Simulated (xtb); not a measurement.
**C2H6F2Si (SMILES CC[SiH](F)F), step by step**

Aim: an optimisation with harmonic vibrations (singlet C2H6F2Si, GFN1-xTB), then the energy (doublet C2H6F2Si+, GFN1-xTB), then an optimisation with harmonic vibrations (doublet C2H6F2Si+, GFN1-xTB), then the energy (singlet C2H6F2Si, GFN1-xTB), then ionisation and attachment energies (singlet C2H6F2Si, GFN1-xTB) of C2H6F2Si. 

Program for the calculation: xtb 6.7.1 later snapshot.

## Step 1: The structure to begin with

C2H6F2Si has 11 atoms, charge 0, and is taken as a singlet. SMILES: `CC[SiH](F)F`. The coordinates come from a GFN2-xTB relaxation. This is one conformer, not always the lowest. The run starts from this shape.

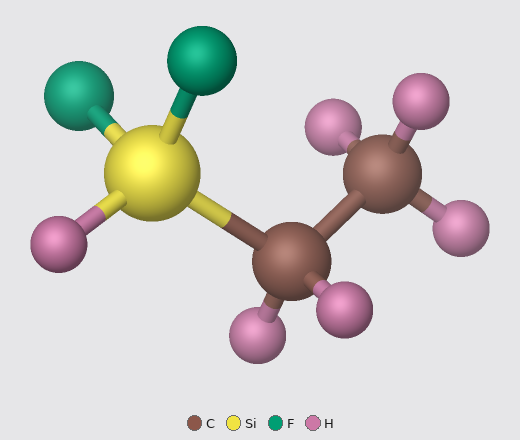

Viewed from a chosen angle; carbon brown, silicon yellow, fluorine teal, hydrogen pink.

## Step 2: An optimisation with harmonic vibrations at GFN1-xTB (ALPB acetone) (run 1)

Contents of coord:

```
$coord
     -1.631702919569      1.467107774114     -1.519018550758  c
     -0.626255237701     -1.109855050254     -0.667526856263  c
      1.916654721902     -0.850168886208      1.829500553034  si
      4.171324755715      0.900038758637      0.827454378190  f
      0.894596347398      0.759273059613      4.178297845115  f
     -3.088322713692      1.233537625111     -2.952054562845  h
     -2.443718235321      2.489336223970      0.068067935009  h
     -0.119298410248      2.609050373965     -2.313931845082  h
      0.104615238259     -2.118968800804     -2.311267331246  h
     -2.198016044597     -2.238342800097      0.047224255854  h
      3.020141395116     -3.141008278047      2.813273076253  h
$end
```

On the command line:

```console
$ xtb coord --alpb acetone --gfn 1 --ohess tight | tee run.log
```

The log of the run, shortened:

```text
* xtb version 6.7.1
[...]
      * Solvation model:               ALPB
        Solvent                        acetone
[...]
        Solvent mass                       5.8080E+01 g/mol
[...]
          :  # basis functions                  38          :
[...]
          :  # electrons                        32          :
[...]
          :  Hamiltonian                  GFN1-xTB          :
[...]
          :  net charge                          0          :
          :  unpaired electrons                  0          :
[...]
   *** convergence criteria satisfied after 9 iterations ***
[...]
   *** GEOMETRY OPTIMIZATION CONVERGED AFTER 7 ITERATIONS ***
[...]
   *** convergence criteria satisfied after 3 iterations ***
[...]
         ::                     SUMMARY                     ::
         :::::::::::::::::::::::::::::::::::::::::::::::::::::
         :: total energy             -19.772419351715 Eh    ::
         :: w/o Gsasa/hb/shift       -19.770482603080 Eh    ::
         :: gradient norm              0.000281669071 Eh/a0 ::
         :: HOMO-LUMO gap              7.431843690798 eV    ::
         ::.................................................::
         :: SCC energy               -19.907939060163 Eh    ::
         :: -> electrostatic           0.026707295180 Eh    ::
         :: -> Gsolv                  -0.004656585052 Eh    ::
         ::    -> Gelec               -0.002719836416 Eh    ::
         ::    -> Gsasa               -0.014358654953 Eh    ::
         ::    -> Ghb                 -0.000873044360 Eh    ::
         ::    -> Gshift               0.013294950677 Eh    ::
         :: repulsion energy           0.138698517089 Eh    ::
         :: dispersion energy         -0.003178808642 Eh    ::
         :: halogen bond corr.         0.000000000000 Eh    ::
[...]
        16        2.0000           -0.4370878             -11.8938 (HOMO)
        17                         -0.1639726              -4.4619 (LUMO)
[...]
 projected vibrational frequencies (cm⁻¹)
eigval :       -0.00    -0.00    -0.00     0.00     0.00     0.00
eigval :       47.55   124.02   134.50   210.98   254.07   360.19
eigval :      608.41   629.63   718.91   721.87   783.48   821.59
eigval :      945.22   982.41  1024.90  1220.60  1264.00  1382.08
eigval :     1443.65  1473.51  1479.45  2285.56  2951.58  2963.03
eigval :     3024.40  3064.29  3067.95
 reduced masses (amu)
    1:      5.80    2:      6.74    3:      5.26    4:      5.57    5:     10.33    6:      5.84
[...]
         ::                  THERMODYNAMIC                  ::
         :::::::::::::::::::::::::::::::::::::::::::::::::::::
         :: total free energy         -19.726431668055 Eh   ::
         ::.................................................::
         :: total energy              -19.772419357005 Eh   ::
         :: zero point energy           0.077430016162 Eh   ::
         :: G(RRHO) w/o ZPVE           -0.031442327212 Eh   ::
         :: G(RRHO) contrib.            0.045987688950 Eh   ::
         :::::::::::::::::::::::::::::::::::::::::::::::::::::
[...]
          | TOTAL ENERGY              -19.772419357005 Eh   |
          | TOTAL ENTHALPY            -19.686800711422 Eh   |
          | TOTAL FREE ENERGY         -19.726431668055 Eh   |
          | GRADIENT NORM               0.000281645075 Eh/α |
[...]
```

Standard error:

```text
normal termination of xtb
```

It also wrote vibspectrum:

```text
$vibrational spectrum
#  mode     symmetry     wave number   IR intensity    selection rules
#                         cm**(-1)      (km*mol⁻¹)        IR
     1                      -0.00         0.00000          -
     2                      -0.00         0.00000          -
     3                      -0.00         0.00000          -
     4                       0.00         0.00000          -
     5                       0.00         0.00000          -
     6                       0.00         0.00000          -
     7        a             47.55         0.00697         NO
     8        a            124.02         2.56431         YES
     9        a            134.50         3.09173         YES
    10        a            210.98         1.80366         YES
    11        a            254.07        27.06494         YES
    12        a            360.19       106.76244         YES
    13        a            608.41         9.22371         YES
    14        a            629.63        18.73491         YES
    15        a            718.91       117.89002         YES
    16        a            721.87       227.13485         YES
    17        a            783.48       268.09432         YES
    18        a            821.59       306.99216         YES
    19        a            945.22        17.93194         YES
    20        a            982.41        11.37062         YES
    21        a           1024.90        29.22589         YES
    22        a           1220.60         8.22058         YES
    23        a           1264.00        30.84786         YES
    24        a           1382.08         5.13421         YES
    25        a           1443.65        11.18513         YES
    26        a           1473.51         9.97411         YES
    27        a           1479.45        13.06055         YES
    28        a           2285.56       195.16701         YES
    29        a           2951.58        13.95215         YES
    30        a           2963.03        20.12415         YES
    31        a           3024.40        22.67312         YES
    32        a           3064.29        24.43514         YES
    33        a           3067.95        22.17877         YES
$end
```

Wall time 0.4 s (1 thread of Arm Neoverse V2, shared host).

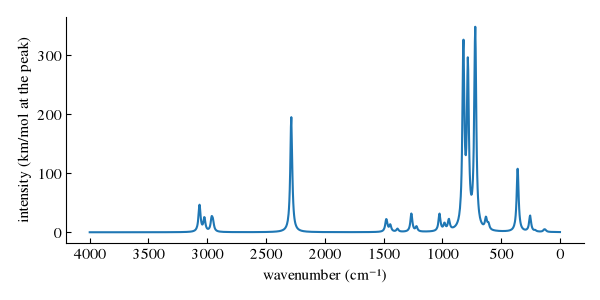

Harmonic infrared spectrum, unscaled, lines broadened by 10 cm⁻¹.

## Step 3: The doublet cation: the energy at GFN1-xTB (ALPB acetone) (run 2)

Contents of xtb.inp:

```
$chrg 1
$spin 1
$end
```

Contents of coord:

```
$coord
     -1.662033023870      1.491768700041     -1.555433573179  c
     -0.595301523780     -1.069622781061     -0.636157402594  c
      1.964067950369     -0.824865453399      1.880390877570  si
      4.255398671000      0.827718939847      0.851737358891  f
      0.897771087287      0.643867485182      4.278169870802  f
     -3.129499845948      1.165431895579     -2.964980289538  h
     -2.489279532186      2.554399494440      0.005744767419  h
     -0.183208947782      2.644066999054     -2.412859007706  h
      0.097358689941     -2.094553539274     -2.303595043180  h
     -2.194671229357     -2.204460010682      0.045258940685  h
      3.039397704326     -3.133732832467      2.811723500831  h
$end
```

On the command line:

```console
$ xtb coord -I xtb.inp --gfn 1 --alpb acetone --parallel 1 > coord.out
```

The log of the run, shortened:

```text
* xtb version 6.7.1
[...]
      * Solvation model:               ALPB
        Solvent                        acetone
[...]
        Solvent mass                       5.8080E+01 g/mol
[...]
          :  # basis functions                  38          :
[...]
          :  # electrons                        31          :
[...]
          :  Hamiltonian                  GFN1-xTB          :
[...]
          :  net charge                          1          :
          :  unpaired electrons                  1          :
[...]
   *** convergence criteria satisfied after 12 iterations ***
[...]
         ::                     SUMMARY                     ::
         :::::::::::::::::::::::::::::::::::::::::::::::::::::
         :: total energy             -19.296247256180 Eh    ::
         :: w/o Gsasa/hb/shift       -19.290829216853 Eh    ::
         :: gradient norm              0.074065393134 Eh/a0 ::
         :: HOMO-LUMO gap              7.482758583766 eV    ::
         ::.................................................::
         :: SCC energy               -19.431765580835 Eh    ::
         :: -> electrostatic           0.115271753887 Eh    ::
         :: -> Gsolv                  -0.078238491036 Eh    ::
         ::    -> Gelec               -0.072820451709 Eh    ::
         ::    -> Gsasa               -0.014358653158 Eh    ::
         ::    -> Ghb                 -0.004354336847 Eh    ::
         ::    -> Gshift               0.013294950677 Eh    ::
         :: repulsion energy           0.138697132713 Eh    ::
         :: dispersion energy         -0.003178808058 Eh    ::
         :: halogen bond corr.         0.000000000000 Eh    ::
[...]
        16        1.0000           -0.5150215             -14.0144 (HOMO)
        17                         -0.2400352              -6.5317 (LUMO)
[...]
          | TOTAL ENERGY              -19.296247256180 Eh   |
          | GRADIENT NORM               0.074065393134 Eh/α |
          | HOMO-LUMO GAP               7.482758583766 eV   |
           -------------------------------------------------
[...]
```

Standard error:

```text
normal termination of xtb
```

Run time: 0.021 s. Hardware: 1 thread of Arm Neoverse V2, shared host.

(Continued in part 2 of 2.)
